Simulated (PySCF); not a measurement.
## Electronic structure of C2H6ClFGe (SMILES F[C@H](Cl)[CH2][GeH3]) in real space

```yaml
atoms:
  - { symbol: F, position_ang: [-1.4900, 0.5409, -1.2587] }
  - { symbol: C, position_ang: [-1.3882, -0.0937, -0.0557] }
  - { symbol: Cl, position_ang: [-1.4006, 1.1606, 1.1979] }
  - { symbol: C, position_ang: [-0.0851, -0.8407, 0.0034] }
  - { symbol: Ge, position_ang: [1.3898, 0.4866, 0.0031] }
  - { symbol: H, position_ang: [-2.2889, -0.7077, 0.0610] }
  - { symbol: H, position_ang: [-0.0614, -1.4599, 0.8986] }
  - { symbol: H, position_ang: [-0.0297, -1.5014, -0.8627] }
  - { symbol: H, position_ang: [2.6191, -0.1770, -0.5328] }
  - { symbol: H, position_ang: [1.0513, 1.6427, -0.8669] }
  - { symbol: H, position_ang: [1.6892, 0.9525, 1.3867] }
```

Geometry: GFN2-xTB.

The calculation used CAM-B3LYP/def2-SVPD, SCF density, gas phase (PySCF 2.14.0).

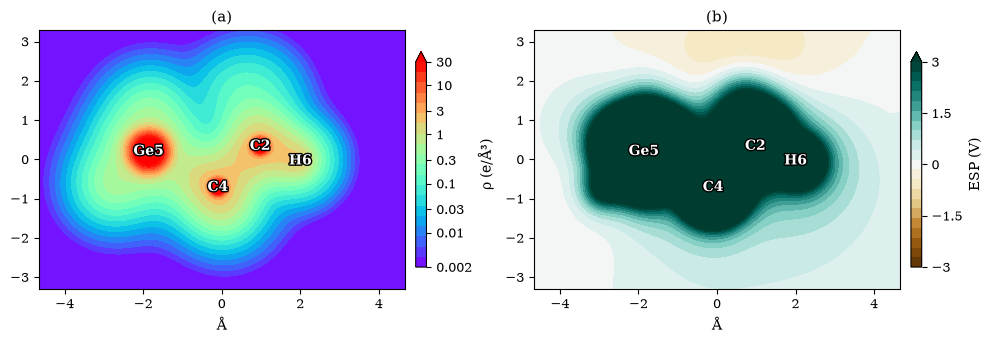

Figure 1. (a) electron density; (b) molecular electrostatic potential on the plane of atoms C2, C4 and Ge5.

### Read the bonding off the picture.

- The section cuts through C, Ge and H sites.
- C–C (1.50 Å): ρ is about 1.8 e/Å³ halfway.
- C–Ge (1.98 Å): ρ is about 0.85 e/Å³ halfway.
- C–H (1.10 Å): ρ is about 2.1 e/Å³ halfway.
- In this plane, outside the dense part of the molecule, the potential is most negative (−0.6 V) near Cl3, which lies off the plane.

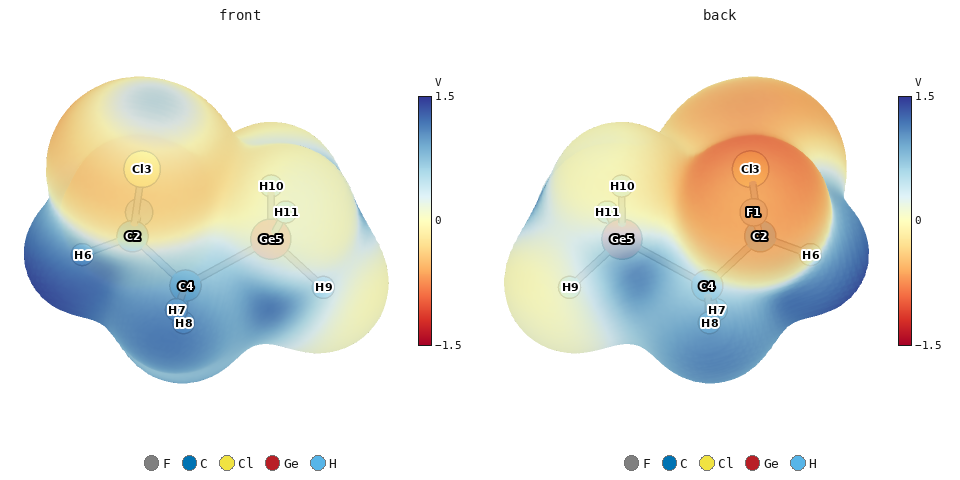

Figure 2. The electrostatic potential painted on the density surface at 0.002 e/bohr³, seen from the front and from behind; the colour scale runs from red (negative) to blue (positive).

### Where is the surface potential most negative and most positive?

The most negative region (about −0.9 V) lies over F1, the most positive (about +1.4 V) over H6. Cl3 shows a σ-hole: about +0.5 V at the tip opposite its bond, against about −0.3 V on its flanks.

Run time: the TDDFT CAM-B3LYP/def2-SVPD run behind this (11 atoms in its input) took 61 s (wall time) on one thread of Arm Neoverse N1, with a peak memory of 0.76 GiB. The host was shared, so the time is rough.
